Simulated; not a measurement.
**CH8Si: molecular dynamics (part 1 of 5)**

System: CH8Si.
Method: RKS PBE0/def2-SVP.

It belongs to a series of runs on one base structure; here: dynamics from the highest image of the converged band.

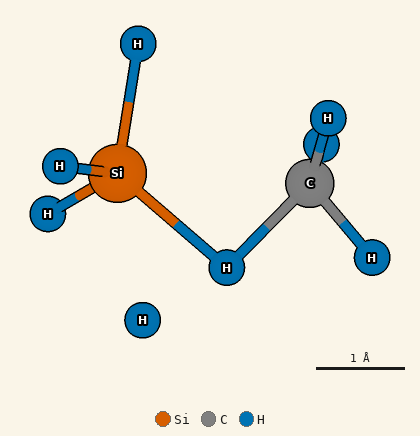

The structure as given in the input (ball-and-stick view, seen at a tilt).

The input:
```yaml
crystal:
  periodic: [false, false, false]
  atoms:
    - { symbol: Si, position_ang: [-0.262828, 0.069746, 0.033164] }
    - { symbol: C, position_ang: [-0.064772, 0.023683, 2.214051] }
    - { symbol: H, position_ang: [-0.809657, 0.00098, 3.031775] }
    - { symbol: H, position_ang: [0.558578, -0.878812, 2.282091] }
    - { symbol: H, position_ang: [0.549047, 0.929515, 2.32226] }
    - { symbol: H, position_ang: [1.261753, 0.00584, 0.064567] }
    - { symbol: H, position_ang: [-0.505437, 1.394432, -0.617453] }
    - { symbol: H, position_ang: [-0.614092, -1.192964, -0.688987] }
    - { symbol: H, position_ang: [-1.911254, 0.125893, 0.546452] }
    - { symbol: H, position_ang: [-1.16674, 0.069587, 1.411781] }
basis:
  gaussian: { orbitals: def2-SVP }
hamiltonian:
  xc: pbe0
md:
  timestep: 0.5
  n_steps: 200
  ensemble: nve
  temperature: 300.0
  initial_velocities: maxwell_boltzmann
  seed: 2232
```

Machine: 1 thread of Arm Neoverse V2, 24 GiB of memory available, shared host.

Launch command:
```bash
dft run input.yaml --threads 1 --pin off --max-ram 2048MiB --backend cpu --events-out ev --progress --plain --runs-dir out
```

What the program printed:
```
Engine: dft, aarch64-unknown-linux-gnu
Functional definition: PBE0
  parameter a = 0.25
  parameter kappa = 0.804
  parameter beta = 0.06672455060314922
  exchange = (1 - a)*pbe_x(kappa = kappa, mu = beta*pi^2/3) + a*exact_x
  correlation = pbe_c(beta = beta)
780 factors; integrals over basis functions are off by at most 4.0e-4 eV
mean field evaluation 1: about -9029.7817 eV, gradient 3.6e1 eV
mean field evaluation 2: about -9028.0875 eV, gradient 4.2e1 eV
mean field evaluation 4: about -9033.0328 eV, gradient 5.5e-1 eV
mean field evaluation 8: about -9033.0320 eV, gradient 6.2e-3 eV
mean field -9033.03199052 eV, -331.9578028425 hartree, gradient 4.1e-5 eV, S^2 0.000000; 0 other end points of the search recorded, 0 dependent functions left out
the calculation of the forces begins
reference -9033.03201676 eV, -331.9578038068 hartree; 14, 14 occupied and 58, 58 virtual orbitals, 780 factors
md step     0: t =     0.00 fs  T =   300.0 K  F+E_penalty+E_count = -9033.03199052 eV  E_kin = 0.310224 eV  conserved = -9032.72176652 eV  (21 SCF iters)
these checks for a lower state are left out or cut short: starts, cluster_reference, orbital_swaps, neighbouring_geometries, increment
780 factors; integrals over basis functions are off by at most 3.9e-4 eV
mean field evaluation 16: about -9033.0231 eV, gradient 2.8e-2 eV
mean field -9033.02307050 eV, -331.9574750378 hartree, gradient 1.4e-5 eV, S^2 0.000000; 0 other end points of the search recorded, 0 dependent functions left out
the calculation of the forces begins
reference -9033.02309678 eV, -331.9574760036 hartree; 14, 14 occupied and 58, 58 virtual orbitals, 780 factors
md step     1: t =     0.50 fs  T =   291.5 K  F+E_penalty+E_count = -9033.02307050 eV  E_kin = 0.301422 eV  conserved = -9032.72164827 eV  (22 SCF iters)
[... from here on the SCF iterations and repeated set-up lines of each step are left out, up to the last step ...]
md step     2: t =     1.00 fs  T =   269.7 K  F+E_penalty+E_count = -9033.00025648 eV  E_kin = 0.278904 eV  conserved = -9032.72135277 eV  (23 SCF iters)
md step     3: t =     1.50 fs  T =   239.1 K  F+E_penalty+E_count = -9032.96817820 eV  E_kin = 0.247223 eV  conserved = -9032.72095502 eV  (22 SCF iters)
md step     4: t =     2.00 fs  T =   205.5 K  F+E_penalty+E_count = -9032.93307043 eV  E_kin = 0.212516 eV  conserved = -9032.72055464 eV  (23 SCF iters)
md step     5: t =     2.50 fs  T =   175.0 K  F+E_penalty+E_count = -9032.90122568 eV  E_kin = 0.180982 eV  conserved = -9032.72024401 eV  (23 SCF iters)
md step     6: t =     3.00 fs  T =   152.3 K  F+E_penalty+E_count = -9032.87755533 eV  E_kin = 0.157477 eV  conserved = -9032.72007809 eV  (22 SCF iters)
md step     7: t =     3.50 fs  T =   139.9 K  F+E_penalty+E_count = -9032.86472756 eV  E_kin = 0.144668 eV  conserved = -9032.72005918 eV  (22 SCF iters)
md step     8: t =     4.00 fs  T =   138.3 K  F+E_penalty+E_count = -9032.86311657 eV  E_kin = 0.142972 eV  conserved = -9032.72014495 eV  (23 SCF iters)
md step     9: t =     4.50 fs  T =   146.2 K  F+E_penalty+E_count = -9032.87144863 eV  E_kin = 0.151176 eV  conserved = -9032.72027253 eV  (22 SCF iters)
md step    10: t =     5.00 fs  T =   161.9 K  F+E_penalty+E_count = -9032.88778454 eV  E_kin = 0.167401 eV  conserved = -9032.72038361 eV  (22 SCF iters)
md step    11: t =     5.50 fs  T =   183.7 K  F+E_penalty+E_count = -9032.91045028 eV  E_kin = 0.190009 eV  conserved = -9032.72044155 eV  (23 SCF iters)
md step    12: t =     6.00 fs  T =   211.0 K  F+E_penalty+E_count = -9032.93864087 eV  E_kin = 0.218201 eV  conserved = -9032.72043973 eV  (23 SCF iters)
md step    13: t =     6.50 fs  T =   243.8 K  F+E_penalty+E_count = -9032.97254762 eV  E_kin = 0.252140 eV  conserved = -9032.72040746 eV  (22 SCF iters)
md step    14: t =     7.00 fs  T =   282.9 K  F+E_penalty+E_count = -9033.01293297 eV  E_kin = 0.292528 eV  conserved = -9032.72040512 eV  (21 SCF iters)
md step    15: t =     7.50 fs  T =   328.5 K  F+E_penalty+E_count = -9033.06021390 eV  E_kin = 0.339702 eV  conserved = -9032.72051229 eV  (21 SCF iters)
md step    16: t =     8.00 fs  T =   379.6 K  F+E_penalty+E_count = -9033.11331605 eV  E_kin = 0.392533 eV  conserved = -9032.72078325 eV  (21 SCF iters)
md step    17: t =     8.50 fs  T =   433.0 K  F+E_penalty+E_count = -9033.16890710 eV  E_kin = 0.447705 eV  conserved = -9032.72120209 eV  (21 SCF iters)
md step    18: t =     9.00 fs  T =   483.6 K  F+E_penalty+E_count = -9033.22173492 eV  E_kin = 0.500094 eV  conserved = -9032.72164075 eV  (21 SCF iters)
md step    19: t =     9.50 fs  T =   526.7 K  F+E_penalty+E_count = -9033.26657748 eV  E_kin = 0.544695 eV  conserved = -9032.72188209 eV  (23 SCF iters)
md step    20: t =    10.00 fs  T =   560.6 K  F+E_penalty+E_count = -9033.30139381 eV  E_kin = 0.579661 eV  conserved = -9032.72173323 eV  (21 SCF iters)
md step    21: t =    10.50 fs  T =   588.7 K  F+E_penalty+E_count = -9033.32995249 eV  E_kin = 0.608751 eV  conserved = -9032.72120152 eV  (21 SCF iters)
md step    22: t =    11.00 fs  T =   619.7 K  F+E_penalty+E_count = -9033.36142719 eV  E_kin = 0.640838 eV  conserved = -9032.72058964 eV  (21 SCF iters)
md step    23: t =    11.50 fs  T =   662.8 K  F+E_penalty+E_count = -9033.40574891 eV  E_kin = 0.685406 eV  conserved = -9032.72034288 eV  (21 SCF iters)
md step    24: t =    12.00 fs  T =   721.8 K  F+E_penalty+E_count = -9033.46708696 eV  E_kin = 0.746395 eV  conserved = -9032.72069198 eV  (21 SCF iters)
md step    25: t =    12.50 fs  T =   792.1 K  F+E_penalty+E_count = -9033.54052425 eV  E_kin = 0.819082 eV  conserved = -9032.72144260 eV  (21 SCF iters)
md step    26: t =    13.00 fs  T =   863.3 K  F+E_penalty+E_count = -9033.61485540 eV  E_kin = 0.892702 eV  conserved = -9032.72215295 eV  (21 SCF iters)
md step    27: t =    13.50 fs  T =   925.1 K  F+E_penalty+E_count = -9033.67909570 eV  E_kin = 0.956619 eV  conserved = -9032.72247642 eV  (21 SCF iters)
md step    28: t =    14.00 fs  T =   972.3 K  F+E_penalty+E_count = -9033.72778566 eV  E_kin = 1.005444 eV  conserved = -9032.72234176 eV  (21 SCF iters)
md step    29: t =    14.50 fs  T =  1006.2 K  F+E_penalty+E_count = -9033.76234844 eV  E_kin = 1.040454 eV  conserved = -9032.72189456 eV  (21 SCF iters)
md step    30: t =    15.00 fs  T =  1032.6 K  F+E_penalty+E_count = -9033.78912770 eV  E_kin = 1.067775 eV  conserved = -9032.72135276 eV  (21 SCF iters)
md step    31: t =    15.50 fs  T =  1059.2 K  F+E_penalty+E_count = -9033.81617450 eV  E_kin = 1.095282 eV  conserved = -9032.72089228 eV  (21 SCF iters)
md step    32: t =    16.00 fs  T =  1092.7 K  F+E_penalty+E_count = -9033.85051253 eV  E_kin = 1.129909 eV  conserved = -9032.72060399 eV  (21 SCF iters)
md step    33: t =    16.50 fs  T =  1137.4 K  F+E_penalty+E_count = -9033.89664819 eV  E_kin = 1.176151 eV  conserved = -9032.72049723 eV  (21 SCF iters)
md step    34: t =    17.00 fs  T =  1195.0 K  F+E_penalty+E_count = -9033.95629292 eV  E_kin = 1.235753 eV  conserved = -9032.72053977 eV  (21 SCF iters)
md step    35: t =    17.50 fs  T =  1264.9 K  F+E_penalty+E_count = -9034.02875445 eV  E_kin = 1.308056 eV  conserved = -9032.72069827 eV  (21 SCF iters)
md step    36: t =    18.00 fs  T =  1344.6 K  F+E_penalty+E_count = -9034.11140406 eV  E_kin = 1.390445 eV  conserved = -9032.72095937 eV  (21 SCF iters)
md step    37: t =    18.50 fs  T =  1429.9 K  F+E_penalty+E_count = -9034.19993356 eV  E_kin = 1.478618 eV  conserved = -9032.72131591 eV  (21 SCF iters)
md step    38: t =    19.00 fs  T =  1515.2 K  F+E_penalty+E_count = -9034.28859376 eV  E_kin = 1.566862 eV  conserved = -9032.72173186 eV  (21 SCF iters)
md step    39: t =    19.50 fs  T =  1594.5 K  F+E_penalty+E_count = -9034.37091968 eV  E_kin = 1.648815 eV  conserved = -9032.72210479 eV  (21 SCF iters)
md step    40: t =    20.00 fs  T =  1662.5 K  F+E_penalty+E_count = -9034.44141325 eV  E_kin = 1.719144 eV  conserved = -9032.72226894 eV  (21 SCF iters)
md step    41: t =    20.50 fs  T =  1717.5 K  F+E_penalty+E_count = -9034.49808131 eV  E_kin = 1.776018 eV  conserved = -9032.72206298 eV  (22 SCF iters)
md step    42: t =    21.00 fs  T =  1763.2 K  F+E_penalty+E_count = -9034.54471635 eV  E_kin = 1.823247 eV  conserved = -9032.72146888 eV  (21 SCF iters)
md step    43: t =    21.50 fs  T =  1808.5 K  F+E_penalty+E_count = -9034.59086369 eV  E_kin = 1.870132 eV  conserved = -9032.72073214 eV  (21 SCF iters)
md step    44: t =    22.00 fs  T =  1864.1 K  F+E_penalty+E_count = -9034.64791450 eV  E_kin = 1.927627 eV  conserved = -9032.72028728 eV  (21 SCF iters)
md step    45: t =    22.50 fs  T =  1936.2 K  F+E_penalty+E_count = -9034.72262796 eV  E_kin = 2.002180 eV  conserved = -9032.72044814 eV  (21 SCF iters)
md step    46: t =    23.00 fs  T =  2022.5 K  F+E_penalty+E_count = -9034.81257463 eV  E_kin = 2.091440 eV  conserved = -9032.72113426 eV  (21 SCF iters)
md step    47: t =    23.50 fs  T =  2113.4 K  F+E_penalty+E_count = -9034.90732040 eV  E_kin = 2.185377 eV  conserved = -9032.72194339 eV  (21 SCF iters)
md step    48: t =    24.00 fs  T =  2197.0 K  F+E_penalty+E_count = -9034.99431620 eV  E_kin = 2.271830 eV  conserved = -9032.72248583 eV  (21 SCF iters)
md step    49: t =    24.50 fs  T =  2265.0 K  F+E_penalty+E_count = -9035.06481396 eV  E_kin = 2.342201 eV  conserved = -9032.72261251 eV  (21 SCF iters)
md step    50: t =    25.00 fs  T =  2315.1 K  F+E_penalty+E_count = -9035.11638958 eV  E_kin = 2.393995 eV  conserved = -9032.72239449 eV  (21 SCF iters)
md step    51: t =    25.50 fs  T =  2350.0 K  F+E_penalty+E_count = -9035.15211394 eV  E_kin = 2.430123 eV  conserved = -9032.72199051 eV  (21 SCF iters)
md step    52: t =    26.00 fs  T =  2375.7 K  F+E_penalty+E_count = -9035.17822023 eV  E_kin = 2.456673 eV  conserved = -9032.72154699 eV  (21 SCF iters)
md step    53: t =    26.50 fs  T =  2398.9 K  F+E_penalty+E_count = -9035.20180016 eV  E_kin = 2.480635 eV  conserved = -9032.72116531 eV  (21 SCF iters)
md step    54: t =    27.00 fs  T =  2425.5 K  F+E_penalty+E_count = -9035.22911328 eV  E_kin = 2.508208 eV  conserved = -9032.72090569 eV  (21 SCF iters)
md step    55: t =    27.50 fs  T =  2459.9 K  F+E_penalty+E_count = -9035.26453067 eV  E_kin = 2.543734 eV  conserved = -9032.72079653 eV  (22 SCF iters)
md step    56: t =    28.00 fs  T =  2503.8 K  F+E_penalty+E_count = -9035.31000916 eV  E_kin = 2.589171 eV  conserved = -9032.72083856 eV  (22 SCF iters)
md step    57: t =    28.50 fs  T =  2556.9 K  F+E_penalty+E_count = -9035.36500989 eV  E_kin = 2.643994 eV  conserved = -9032.72101559 eV  (22 SCF iters)
md step    58: t =    29.00 fs  T =  2616.3 K  F+E_penalty+E_count = -9035.42673460 eV  E_kin = 2.705432 eV  conserved = -9032.72130220 eV  (22 SCF iters)
md step    59: t =    29.50 fs  T =  2677.7 K  F+E_penalty+E_count = -9035.49057668 eV  E_kin = 2.768917 eV  conserved = -9032.72165943 eV  (22 SCF iters)
md step    60: t =    30.00 fs  T =  2735.6 K  F+E_penalty+E_count = -9035.55085812 eV  E_kin = 2.828845 eV  conserved = -9032.72201281 eV  (22 SCF iters)
md step    61: t =    30.50 fs  T =  2785.0 K  F+E_penalty+E_count = -9035.60214828 eV  E_kin = 2.879918 eV  conserved = -9032.72222998 eV  (21 SCF iters)
md step    62: t =    31.00 fs  T =  2823.0 K  F+E_penalty+E_count = -9035.64134630 eV  E_kin = 2.919186 eV  conserved = -9032.72216064 eV  (21 SCF iters)
md step    63: t =    31.50 fs  T =  2850.9 K  F+E_penalty+E_count = -9035.66985458 eV  E_kin = 2.948101 eV  conserved = -9032.72175328 eV  (21 SCF iters)
md step    64: t =    32.00 fs  T =  2874.9 K  F+E_penalty+E_count = -9035.69409359 eV  E_kin = 2.972911 eV  conserved = -9032.72118213 eV  (22 SCF iters)
md step    65: t =    32.50 fs  T =  2903.0 K  F+E_penalty+E_count = -9035.72270193 eV  E_kin = 3.001900 eV  conserved = -9032.72080208 eV  (22 SCF iters)
md step    66: t =    33.00 fs  T =  2940.2 K  F+E_penalty+E_count = -9035.76125251 eV  E_kin = 3.040368 eV  conserved = -9032.72088416 eV  (22 SCF iters)
md step    67: t =    33.50 fs  T =  2985.2 K  F+E_penalty+E_count = -9035.80831503 eV  E_kin = 3.086945 eV  conserved = -9032.72137012 eV  (22 SCF iters)
md step    68: t =    34.00 fs  T =  3031.0 K  F+E_penalty+E_count = -9035.85627251 eV  E_kin = 3.134337 eV  conserved = -9032.72193592 eV  (22 SCF iters)
md step    69: t =    34.50 fs  T =  3069.2 K  F+E_penalty+E_count = -9035.89603943 eV  E_kin = 3.173764 eV  conserved = -9032.72227576 eV  (22 SCF iters)
md step    70: t =    35.00 fs  T =  3093.9 K  F+E_penalty+E_count = -9035.92168410 eV  E_kin = 3.199391 eV  conserved = -9032.72229317 eV  (21 SCF iters)
md step    71: t =    35.50 fs  T =  3104.3 K  F+E_penalty+E_count = -9035.93213976 eV  E_kin = 3.210074 eV  conserved = -9032.72206533 eV  (21 SCF iters)
md step    72: t =    36.00 fs  T =  3102.8 K  F+E_penalty+E_count = -9035.93029201 eV  E_kin = 3.208576 eV  conserved = -9032.72171625 eV  (21 SCF iters)
md step    73: t =    36.50 fs  T =  3094.4 K  F+E_penalty+E_count = -9035.92117977 eV  E_kin = 3.199840 eV  conserved = -9032.72134025 eV  (21 SCF iters)
md step    74: t =    37.00 fs  T =  3084.4 K  F+E_penalty+E_count = -9035.91049892 eV  E_kin = 3.189503 eV  conserved = -9032.72099556 eV  (21 SCF iters)
md step    75: t =    37.50 fs  T =  3078.0 K  F+E_penalty+E_count = -9035.90360345 eV  E_kin = 3.182877 eV  conserved = -9032.72072628 eV  (21 SCF iters)
md step    76: t =    38.00 fs  T =  3079.2 K  F+E_penalty+E_count = -9035.90474525 eV  E_kin = 3.184176 eV  conserved = -9032.72056973 eV  (21 SCF iters)
md step    77: t =    38.50 fs  T =  3090.5 K  F+E_penalty+E_count = -9035.91640235 eV  E_kin = 3.195842 eV  conserved = -9032.72056059 eV  (21 SCF iters)
md step    78: t =    39.00 fs  T =  3112.0 K  F+E_penalty+E_count = -9035.93872656 eV  E_kin = 3.218010 eV  conserved = -9032.72071691 eV  (21 SCF iters)
md step    79: t =    39.50 fs  T =  3141.2 K  F+E_penalty+E_count = -9035.96929402 eV  E_kin = 3.248268 eV  conserved = -9032.72102636 eV  (21 SCF iters)
md step    80: t =    40.00 fs  T =  3173.7 K  F+E_penalty+E_count = -9036.00333995 eV  E_kin = 3.281900 eV  conserved = -9032.72143958 eV  (21 SCF iters)
md step    81: t =    40.50 fs  T =  3203.6 K  F+E_penalty+E_count = -9036.03460384 eV  E_kin = 3.312742 eV  conserved = -9032.72186204 eV  (21 SCF iters)
md step    82: t =    41.00 fs  T =  3224.8 K  F+E_penalty+E_count = -9036.05686718 eV  E_kin = 3.334705 eV  conserved = -9032.72216235 eV  (21 SCF iters)
md step    83: t =    41.50 fs  T =  3233.6 K  F+E_penalty+E_count = -9036.06604792 eV  E_kin = 3.343850 eV  conserved = -9032.72219806 eV  (21 SCF iters)
md step    84: t =    42.00 fs  T =  3230.3 K  F+E_penalty+E_count = -9036.06228717 eV  E_kin = 3.340386 eV  conserved = -9032.72190166 eV  (21 SCF iters)
md step    85: t =    42.50 fs  T =  3219.7 K  F+E_penalty+E_count = -9036.05078546 eV  E_kin = 3.329415 eV  conserved = -9032.72137082 eV  (21 SCF iters)
md step    86: t =    43.00 fs  T =  3209.9 K  F+E_penalty+E_count = -9036.04014325 eV  E_kin = 3.319277 eV  conserved = -9032.72086620 eV  (21 SCF iters)
md step    87: t =    43.50 fs  T =  3208.4 K  F+E_penalty+E_count = -9036.03836505 eV  E_kin = 3.317710 eV  conserved = -9032.72065532 eV  (21 SCF iters)
md step    88: t =    44.00 fs  T =  3218.4 K  F+E_penalty+E_count = -9036.04886316 eV  E_kin = 3.328051 eV  conserved = -9032.72081205 eV  (21 SCF iters)
md step    89: t =    44.50 fs  T =  3237.8 K  F+E_penalty+E_count = -9036.06929817 eV  E_kin = 3.348108 eV  conserved = -9032.72118985 eV  (20 SCF iters)
md step    90: t =    45.00 fs  T =  3261.0 K  F+E_penalty+E_count = -9036.09368698 eV  E_kin = 3.372109 eV  conserved = -9032.72157828 eV  (21 SCF iters)
md step    91: t =    45.50 fs  T =  3281.9 K  F+E_penalty+E_count = -9036.11556610 eV  E_kin = 3.393708 eV  conserved = -9032.72185827 eV  (21 SCF iters)
md step    92: t =    46.00 fs  T =  3295.7 K  F+E_penalty+E_count = -9036.12999205 eV  E_kin = 3.407986 eV  conserved = -9032.72200614 eV  (21 SCF iters)
md step    93: t =    46.50 fs  T =  3299.6 K  F+E_penalty+E_count = -9036.13412181 eV  E_kin = 3.412095 eV  conserved = -9032.72202686 eV  (21 SCF iters)
md step    94: t =    47.00 fs  T =  3293.1 K  F+E_penalty+E_count = -9036.12724456 eV  E_kin = 3.405326 eV  conserved = -9032.72191807 eV  (21 SCF iters)
md step    95: t =    47.50 fs  T =  3277.4 K  F+E_penalty+E_count = -9036.11078341 eV  E_kin = 3.389094 eV  conserved = -9032.72168984 eV  (22 SCF iters)
md step    96: t =    48.00 fs  T =  3255.7 K  F+E_penalty+E_count = -9036.08807112 eV  E_kin = 3.366684 eV  conserved = -9032.72138747 eV  (22 SCF iters)
md step    97: t =    48.50 fs  T =  3232.4 K  F+E_penalty+E_count = -9036.06361053 eV  E_kin = 3.342525 eV  conserved = -9032.72108598 eV  (22 SCF iters)
md step    98: t =    49.00 fs  T =  3211.6 K  F+E_penalty+E_count = -9036.04189748 eV  E_kin = 3.321032 eV  conserved = -9032.72086570 eV  (22 SCF iters)
md step    99: t =    49.50 fs  T =  3196.5 K  F+E_penalty+E_count = -9036.02618013 eV  E_kin = 3.305395 eV  conserved = -9032.72078514 eV  (22 SCF iters)
md step   100: t =    50.00 fs  T =  3188.0 K  F+E_penalty+E_count = -9036.01755204 eV  E_kin = 3.296684 eV  conserved = -9032.72086765 eV  (22 SCF iters)
md step   101: t =    50.50 fs  T =  3185.0 K  F+E_penalty+E_count = -9036.01462064 eV  E_kin = 3.293528 eV  conserved = -9032.72109241 eV  (22 SCF iters)
md step   102: t =    51.00 fs  T =  3184.0 K  F+E_penalty+E_count = -9036.01388585 eV  E_kin = 3.292498 eV  conserved = -9032.72138763 eV  (21 SCF iters)
md step   103: t =    51.50 fs  T =  3180.9 K  F+E_penalty+E_count = -9036.01091009 eV  E_kin = 3.289278 eV  conserved = -9032.72163189 eV  (21 SCF iters)
md step   104: t =    52.00 fs  T =  3172.4 K  F+E_penalty+E_count = -9036.00221665 eV  E_kin = 3.280534 eV  conserved = -9032.72168245 eV  (21 SCF iters)
md step   105: t =    52.50 fs  T =  3158.3 K  F+E_penalty+E_count = -9035.98742130 eV  E_kin = 3.265974 eV  conserved = -9032.72144744 eV  (21 SCF iters)
md step   106: t =    53.00 fs  T =  3142.4 K  F+E_penalty+E_count = -9035.97046251 eV  E_kin = 3.249476 eV  conserved = -9032.72098619 eV  (20 SCF iters)
md step   107: t =    53.50 fs  T =  3131.3 K  F+E_penalty+E_count = -9035.95855863 eV  E_kin = 3.238027 eV  conserved = -9032.72053190 eV  (20 SCF iters)
md step   108: t =    54.00 fs  T =  3131.6 K  F+E_penalty+E_count = -9035.95867059 eV  E_kin = 3.238311 eV  conserved = -9032.72035979 eV  (20 SCF iters)
md step   109: t =    54.50 fs  T =  3145.7 K  F+E_penalty+E_count = -9035.97346468 eV  E_kin = 3.252895 eV  conserved = -9032.72056975 eV  (21 SCF iters)
md step   110: t =    55.00 fs  T =  3170.8 K  F+E_penalty+E_count = -9035.99984464 eV  E_kin = 3.278835 eV  conserved = -9032.72100950 eV  (21 SCF iters)
md step   111: t =    55.50 fs  T =  3200.6 K  F+E_penalty+E_count = -9036.03112222 eV  E_kin = 3.309693 eV  conserved = -9032.72142910 eV  (20 SCF iters)
md step   112: t =    56.00 fs  T =  3229.0 K  F+E_penalty+E_count = -9036.06068492 eV  E_kin = 3.339000 eV  conserved = -9032.72168453 eV  (20 SCF iters)
md step   113: t =    56.50 fs  T =  3251.7 K  F+E_penalty+E_count = -9036.08426835 eV  E_kin = 3.362483 eV  conserved = -9032.72178578 eV  (20 SCF iters)
```

The PBE0/def2-SVP dynamics run behind this (10 atoms in its input) took 4.5 min on one thread of Arm Neoverse V2. The machine was shared, and the program was a development build.
